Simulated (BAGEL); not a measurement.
# HF/6-31G(d) (density fitting with qzvpp-jkfit, spherical functions) run of GaNH4F2 (SMILES [NH3+][GaH-]([F])[F])

What is the vertical ionisation energy of GaNH4F2 at HF/6-31G* (density fitting with qzvpp-jkfit, spherical functions)? 

The calculation is run with BAGEL 1.2.2.

1 further run of the same task is left out (set aside as unsound or not needed).

### 1 The system as given

The species is GaNH4F2 (8 atoms), meant as a singlet with charge 0. SMILES: `[NH3+][GaH-]([F])[F]`. The shape comes from GFN2-xTB, which is rough for such elements, and wasn't checked as a minimum.

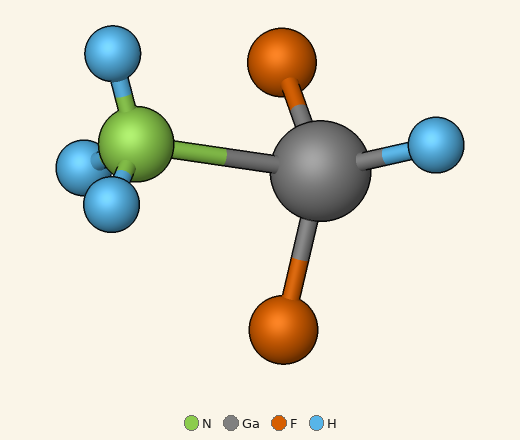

The structure, seen from a chosen angle (nitrogen green, gallium grey, fluorine orange, hydrogen blue).

### 2 The energy at HF/6-31G(d) (density fitting with qzvpp-jkfit, spherical functions)

The input, input.json:

```json
{ "bagel": [

{
  "title": "molecule",
  "basis": "6-31gs.json",
  "df_basis": "qzvpp-jkfit",
  "angstrom": true,
  "geometry": [
    { "atom": "N", "xyz": [   -0.247870,    1.006730,   -0.136760 ] },
    { "atom": "Ga", "xyz": [    0.124070,   -1.068200,    0.312930 ] },
    { "atom": "F", "xyz": [    1.833800,   -0.731100,    0.489690 ] },
    { "atom": "F", "xyz": [   -0.383420,   -1.524130,   -1.300430 ] },
    { "atom": "H", "xyz": [    0.394300,    1.074360,   -0.930430 ] },
    { "atom": "H", "xyz": [   -1.179670,    1.247170,   -0.468360 ] },
    { "atom": "H", "xyz": [    0.047610,    1.684870,    0.562660 ] },
    { "atom": "H", "xyz": [   -0.588810,   -1.689690,    1.470710 ] }
  ]
},
{ "title": "hf" },
{ "title": "print", "file": "orbitals.molden", "orbitals": true }

]}
```

The basis set 6-31G* is read from a file made from the Basis Set Exchange's data (not shown).

Launch:

```
$ BAGEL_NUM_THREADS=1 BAGEL input.json > input.out
```

What it wrote:

```text
* using 1 threads per process

  ===============================================================
  ===============================================================

  *** Geometry ***

  { "atom" : "N", "xyz" : [     -0.468406,      1.902444,     -0.258439 ] },
  { "atom" : "Ga", "xyz" : [      0.234458,     -2.018605,      0.591352 ] },
  { "atom" : "F", "xyz" : [      3.465380,     -1.381579,      0.925380 ] },
  { "atom" : "F", "xyz" : [     -0.724559,     -2.880188,     -2.457457 ] },
  { "atom" : "H", "xyz" : [      0.745119,      2.030246,     -1.758258 ] },
  { "atom" : "H", "xyz" : [     -2.229253,      2.356810,     -0.885072 ] },
  { "atom" : "H", "xyz" : [      0.089970,      3.183943,      1.063273 ] },
  { "atom" : "H", "xyz" : [     -1.112690,     -3.193051,      2.779239 ] },

  Number of auxiliary basis functions:      569

  Since a DF basis is specified, we compute 2- and 3-index integrals:
    o Being stored without compression. Storage requirement is 0.031 GB

  Number of basis functions:       82
  Number of electrons      :       60

    * METHOD: MOLECULE                             1.86

  *** RHF ***

  === Nuclear Repulsion ===
   315.7951339365

      * DIIS with orbital gradients will be used.

  === RHF iteration (6-31gs.json) ===
      0      -2178.39162829          0.02515867           0.47
      1      -2178.60068221          0.01621464           0.53
      2      -2178.72498106          0.00149805           0.47
      3      -2178.72621089          0.00067104           0.30
      4      -2178.72640394          0.00007514           0.21
      5      -2178.72640924          0.00002574           0.22
      6      -2178.72640977          0.00001236           0.25
      7      -2178.72640992          0.00000198           0.40
      8      -2178.72640993          0.00000060           0.31
      9      -2178.72640993          0.00000020           0.41
     10      -2178.72640993          0.00000005           0.28
     11      -2178.72640993          0.00000002           0.32
     12      -2178.72640993          0.00000001           0.23
    * SCF iteration converged.

    * Permanent dipole moment:
           (    0.917008,    -1.988235,    -0.269763) a.u.

    * METHOD: HF                                   6.14

    * METHOD: PRINT                                0.02

  ===============================================================
```

Run time: 9.1 s. Hardware: 1 thread of Intel Xeon at 2.50GHz (Skylake/Cascade Lake), shared host.

### 3 The doublet cation, same level

The input, calc.json:

```json
{ "bagel" : [

{
  "title" : "molecule",
  "basis" : "6-31gs.json",
  "df_basis" : "qzvpp-jkfit",
  "angstrom" : true,
  "geometry" : [
    { "atom" : "N", "xyz" : [      -0.247870,       1.006730,      -0.136760 ] },
    { "atom" : "Ga", "xyz" : [       0.124070,      -1.068200,       0.312930 ] },
    { "atom" : "F", "xyz" : [       1.833800,      -0.731100,       0.489690 ] },
    { "atom" : "F", "xyz" : [      -0.383420,      -1.524130,      -1.300430 ] },
    { "atom" : "H", "xyz" : [       0.394300,       1.074360,      -0.930430 ] },
    { "atom" : "H", "xyz" : [      -1.179670,       1.247170,      -0.468360 ] },
    { "atom" : "H", "xyz" : [       0.047610,       1.684870,       0.562660 ] },
    { "atom" : "H", "xyz" : [      -0.588810,      -1.689690,       1.470710 ] }
  ]
},

{ "title" : "uhf", "charge" : 1, "nopen" : 1 },

{ "title" : "print", "file" : "orbitals.molden", "orbitals" : true }

]}
```

The basis set 6-31G* is read from a file made from the Basis Set Exchange's data (not shown).

Launch:

```
$ BAGEL_NUM_THREADS=1 BAGEL calc.json > calc.out
```

What it wrote:

```text
* using 1 threads per process

  ===============================================================
  ===============================================================

  *** Geometry ***

  { "atom" : "N", "xyz" : [     -0.468406,      1.902444,     -0.258439 ] },
  { "atom" : "Ga", "xyz" : [      0.234458,     -2.018605,      0.591352 ] },
  { "atom" : "F", "xyz" : [      3.465380,     -1.381579,      0.925380 ] },
  { "atom" : "F", "xyz" : [     -0.724559,     -2.880188,     -2.457457 ] },
  { "atom" : "H", "xyz" : [      0.745119,      2.030246,     -1.758258 ] },
  { "atom" : "H", "xyz" : [     -2.229253,      2.356810,     -0.885072 ] },
  { "atom" : "H", "xyz" : [      0.089970,      3.183943,      1.063273 ] },
  { "atom" : "H", "xyz" : [     -1.112690,     -3.193051,      2.779239 ] },

  Number of auxiliary basis functions:      569

  Since a DF basis is specified, we compute 2- and 3-index integrals:
    o Being stored without compression. Storage requirement is 0.031 GB

  Number of basis functions:       82
  Number of electrons      :       60

    * METHOD: MOLECULE                             2.00

  *** Open-shell HF ***

  === Nuclear Repulsion ===
   315.7951339365

      * DIIS with orbital gradients will be used.

  === UHF iteration (6-31gs.json) ===
      0      -2177.92627188          0.05009278           1.06
      1      -2178.11108513          0.03897197           0.69
      2      -2178.20500124          0.02848188           0.77
      3      -2178.30052395          0.00200466           0.68
      4      -2178.30244504          0.00113818           0.88
      5      -2178.30357547          0.00057866           0.75
      6      -2178.30411012          0.00028063           0.82
      7      -2178.30431848          0.00014525           0.81
      8      -2178.30440560          0.00009908           1.04
      9      -2178.30445340          0.00004541           0.74
     10      -2178.30447005          0.00002974           0.61
     11      -2178.30447474          0.00001909           0.64
     12      -2178.30447663          0.00001186           0.65
     13      -2178.30447717          0.00000511           0.46
     14      -2178.30447732          0.00000321           0.57
     15      -2178.30447741          0.00000213           0.98
     16      -2178.30447745          0.00000105           0.75
     17      -2178.30447745          0.00000061           0.71
     18      -2178.30447745          0.00000035           0.87
     19      -2178.30447745          0.00000031           0.65
     20      -2178.30447745          0.00000022           0.64
     21      -2178.30447745          0.00000012           0.72
     22      -2178.30447745          0.00000007           0.71
     23      -2178.30447745          0.00000004           0.88
     24      -2178.30447745          0.00000003           0.59
     25      -2178.30447745          0.00000001           0.73
     26      -2178.30447745          0.00000001           0.73
    * SCF iteration converged.

    * S^2 (UHF) is 0.7659

    * Permanent dipole moment:
           (    1.716799,    -1.172316,    -1.618496) a.u.

    * METHOD: UHF                                 21.58

    * METHOD: PRINT                                0.01

  ===============================================================
```

Wall time 24 s (1 thread of Intel Xeon at 2.50GHz (Skylake/Cascade Lake), shared host).

### 4 Outcome

Level: HF/6-31G* (density fitting with qzvpp-jkfit, spherical functions).

| quantity | value |
| --- | --- |
| singlet GaNH4F2: total energy | -2178.72641 Eh |
| singlet GaNH4F2: dipole moment | 5.61 D |
| singlet GaNH4F2: HOMO energy | -12.56 eV |
| singlet GaNH4F2: LUMO energy | 2.99 eV |
| singlet GaNH4F2: HOMO–LUMO gap | 15.55 eV |
| doublet cation: total energy | -2178.30448 Eh |
| doublet cation: ⟨S²⟩ | 0.766 |
| vertical ionisation energy (to the doublet cation) | 11.481 eV |

**Reading.** The vertical ionisation energy comes to 11.48 eV (1108 kJ/mol). −ε(HOMO) before ionisation, 12.56 eV, is 1.08 eV above this ionisation energy.
